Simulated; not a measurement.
# Run report: C2H8Mg2 (charge +1), single-point calculation

C2H8Mg2, charge +1, multiplicity 2, set up with UKS revPBE0/def2-SVP.

The geometry comes from this level: B3LYP-D4/def2-SVP.

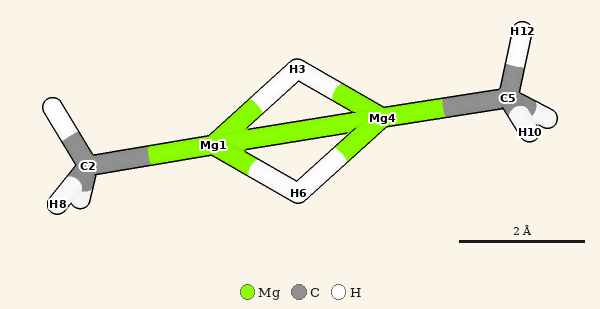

**Figure 1.** The structure as given in the input (stick view, seen at a tilt; atoms are numbered from 1 in the order of the input). Sticks mark near contacts. Bond lengths as drawn: C–H 1.10 to 1.11 Å, C–Mg 2.09 Å, H–Mg 1.88 Å and Mg–Mg 2.80 Å.

The input:
```yaml
crystal:
  periodic: [true, true, true]
  atoms:
    - {symbol: Mg, position_ang: [-0.174973, -1.357306, -0.299683]}
    - {symbol: C, position_ang: [-0.485977, -3.383102, -0.720055]}
    - {symbol: H, position_ang: [0.374449, -0.299982, 1.158837]}
    - {symbol: Mg, position_ang: [0.211430, 1.356765, 0.277884]}
    - {symbol: C, position_ang: [0.477849, 3.383760, 0.722411]}
    - {symbol: H, position_ang: [-0.329800, 0.298846, -1.183292]}
    - {symbol: H, position_ang: [0.281485, -4.025632, -0.253435]}
    - {symbol: H, position_ang: [-0.471444, -3.590621, -1.804335]}
    - {symbol: H, position_ang: [-1.463938, -3.730807, -0.340610]}
    - {symbol: H, position_ang: [0.529176, 4.007026, -0.187383]}
    - {symbol: H, position_ang: [-0.353401, 3.777545, 1.334921]}
    - {symbol: H, position_ang: [1.405145, 3.563518, 1.294740]}
basis:
  gaussian: {orbitals: def2-SVP}
total_charge: 1
magnetization: {spin_polarized: true, initial_magnetization: 1}
hamiltonian: {xc: {name: revPBE0}, pseudopotentials: {relativity: scalar}}
output: {forces: true}
```

Hardware: 4 threads of Arm Neoverse V2, 23 GiB of memory available, shared host.

Launched with:
```bash
dft run in.yaml --threads 4 --pin off --events-out ev --progress --plain --max-ram 3916MiB
```

Output:
```
Error: YAML parse error: error: line 2 column 3: crystal: missing field `lattice` (a structure is typed as `lattice` and `atoms`, a molecule's as `atoms` in Å alone, or read from a run's directory, `checkpoint`)
 --> <input>:2:3
  |
1 | crystal:
2 |   periodic: [true, true, true]
  |   ^ crystal: missing field `lattice` (a structure is typed as `lattice` and `atoms`, a molecule's as `atoms` in Å alone, or read from a run's directory, `checkpoint`)
3 |   atoms:
4 |     - {symbol: Mg, position_ang: [-0.174973, -1.357306, -0.299683]}
  |
```

Outcome:

```csv
quantity,value
outcome,refused by the program
```

Diagnosis:

This input holds a deliberate fault: periodic. The program refused the input: “YAML parse error: error: line 2 column 3: crystal: missing field `lattice` (a structure is typed as `lattice` and `atoms`, a molecule's as `atoms` in Å alone, or read from a run's directory, `checkpoint`) --> <input>:2:3 | 1 | crystal: 2 | periodic: [true, true, true] | ^ crystal: missing field `lattice` (a structure …”

Timing: the run behind this (12 atoms in its input) lasted 0.05 s of wall time on 4 threads of Arm Neoverse V2. The machine was shared, and the program was a development build.
